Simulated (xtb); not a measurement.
# GFN2-xTB run of CPO− (SMILES [O-]C#P)

Aim: an optimisation with harmonic vibrations of CPO−. 

The results are computed with xtb 6.7.1.

4 further runs of the same task are left out: 4 set aside as unsound or not needed.

### Step 1. The structure to begin with

CPO− has 3 atoms, charge -1, and is taken as a singlet. As SMILES, `[O-]C#P`. The shape is that of a GFN2-xTB optimisation. The run starts from this shape.

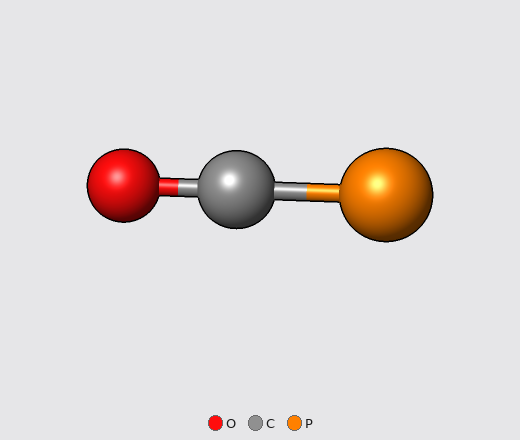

The structure, seen from a chosen angle (oxygen red, carbon grey, phosphorus orange).

### Step 2. An optimisation with harmonic vibrations at GFN2-xTB

mol.xyz

```xyz
3

O      0.777240     0.927660     0.529290
C      0.076510     0.090600     0.052160
P     -0.853750    -1.018250    -0.581450
```

Run with:

```bash
$ xtb --chrg -1 --uhf 0 --ohess vtight --parallel 1 -- mol.xyz > xtb.out
```

Output:

```text
* xtb version 6.7.1
[...]
          :  # basis functions                  18          :
[...]
          :  # electrons                        16          :
[...]
          :  Hamiltonian                  GFN2-xTB          :
[...]
          :  net charge                         -1          :
          :  unpaired electrons                  0          :
[...]
   *** convergence criteria satisfied after 11 iterations ***
[...]
   *** GEOMETRY OPTIMIZATION CONVERGED AFTER 2 ITERATIONS ***
[...]
   *** convergence criteria satisfied after 3 iterations ***
[...]
         ::                     SUMMARY                     ::
         :::::::::::::::::::::::::::::::::::::::::::::::::::::
         :: total energy              -8.918504673539 Eh    ::
         :: gradient norm              0.000107112326 Eh/a0 ::
         :: HOMO-LUMO gap              3.798053469502 eV    ::
         ::.................................................::
         :: SCC energy                -9.019314414693 Eh    ::
         :: -> isotropic ES            0.131732683407 Eh    ::
         :: -> anisotropic ES          0.009650767788 Eh    ::
         :: -> anisotropic XC          0.001123548261 Eh    ::
         :: -> dispersion             -0.001475032248 Eh    ::
         :: repulsion energy           0.100809741154 Eh    ::
         :: add. restraining           0.000000000000 Eh    ::
         :: total charge              -1.000000000000 e     ::
         :::::::::::::::::::::::::::::::::::::::::::::::::::::
[...]
         8        2.0000           -0.1624294              -4.4199 (HOMO)
         9                         -0.0228535              -0.6219 (LUMO)
[...]
     #   Z          covCN         q      C6AA      α(0)
     1   8 O        0.869    -0.438    22.454     6.353
     2   6 C        1.784     0.258    25.271     8.126
     3  15 P        0.942    -0.819   236.795    28.599
[...]
molecular dipole:
                 x           y           z       tot (Debye)
 q only:        0.716       0.853       0.487
   full:        0.829       0.988       0.565       3.579
molecular quadrupole (traceless):
[...]
         ::                  THERMODYNAMIC                  ::
         :::::::::::::::::::::::::::::::::::::::::::::::::::::
         :: total free energy          -8.932539108960 Eh   ::
         ::.................................................::
         :: total energy               -8.918504673540 Eh   ::
         :: zero point energy           0.008603512598 Eh   ::
         :: G(RRHO) w/o ZPVE           -0.022637948018 Eh   ::
         :: G(RRHO) contrib.           -0.014034435420 Eh   ::
         :::::::::::::::::::::::::::::::::::::::::::::::::::::
[...]
          | TOTAL ENERGY               -8.918504673540 Eh   |
          | TOTAL ENTHALPY             -8.905915567964 Eh   |
          | TOTAL FREE ENERGY          -8.932539108960 Eh   |
          | GRADIENT NORM               0.000106999711 Eh/α |
[...]
```

Standard error:

```text
normal termination of xtb
```

It also wrote vibspectrum:

```text
$vibrational spectrum
#  mode     symmetry     wave number   IR intensity    selection rules
#                         cm**(-1)      (km*mol⁻¹)        IR
     1                       0.00         0.00000          -
     2                       0.00         0.00000          -
     3                       0.00         0.00000          -
     4                       0.00         0.00000          -
     5                       0.00         0.00000          -
     6        a            390.90        36.26725         YES
     7        a            390.94        36.26617         YES
     8        a            955.32        35.46225         YES
     9        a           2039.34      1349.65481         YES
$end
```

It also wrote xtbopt.xyz:

```text
3
 energy: -8.918504673539 gnorm: 0.000107112326 xtb: 6.7.1
O            0.77737060369138        0.92772945526089        0.52937607406343
C            0.07648755705017        0.09070402831397        0.05213327065987
P           -0.85385816068919       -1.01842348357486       -0.58150934474075
```

It took 0.046 s on 1 thread of Intel Xeon 6975P-C (Granite Rapids), shared host.

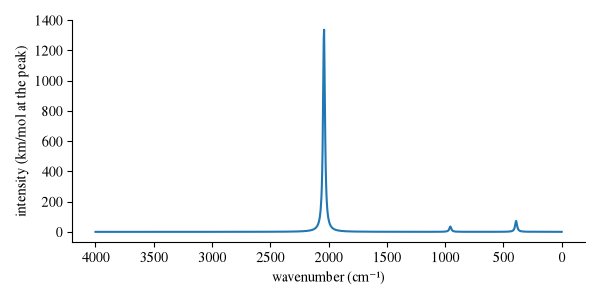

Harmonic infrared spectrum, unscaled, lines broadened by 10 cm⁻¹.

### Step 3. Summary of results

Level: GFN2-xTB.

```
                      quantity         value
       total energy at the end   -8.91850 Eh
                   HOMO energy      -4.42 eV
                   LUMO energy      -0.62 eV
                 HOMO–LUMO gap       3.80 eV
             dispersion energy  -3.87 kJ/mol
mean polarisability (D4 model)    43.1 bohr³
    lowest harmonic wavenumber      391 cm⁻¹
   highest harmonic wavenumber     2039 cm⁻¹
             zero-point energy   22.6 kJ/mol
```

**Reading.** At the final geometry: Bond lengths: O1–C2 1.191 Å, C2–P3 1.580 Å. Angles: O1–C2–P3 179.9°. All 4 modes are real, so the shape is a minimum at this level.
